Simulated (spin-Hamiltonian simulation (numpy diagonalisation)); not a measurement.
# O₂⁻: resonance fields against angle

Each point is a computed resonance of the superoxide ion O₂⁻ at 9.4 GHz for one direction of the field in the zy plane; larger points absorb more strongly. Spin S = 1/2; g = 1.9661, 1.9775 and 2.2090 along x, y and z; A(¹⁷O) = −210, 30.0 and 30.0 MHz along x, y and z.

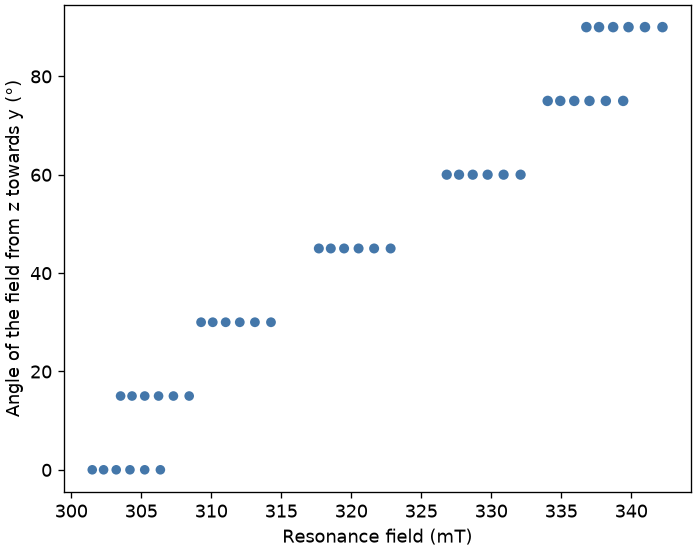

The ¹⁷O nucleus, with spin 5/2, splits the resonance into six. With the field along z the lines run from 301.5 to 306.4 mT, so |A| = g μ_B ΔB/h = 30.1 MHz for a mean step of 0.97 mT. With the field along y the lines run from 336.8 to 342.2 mT, so |A| = g μ_B ΔB/h = 30.1 MHz for a mean step of 1.09 mT.
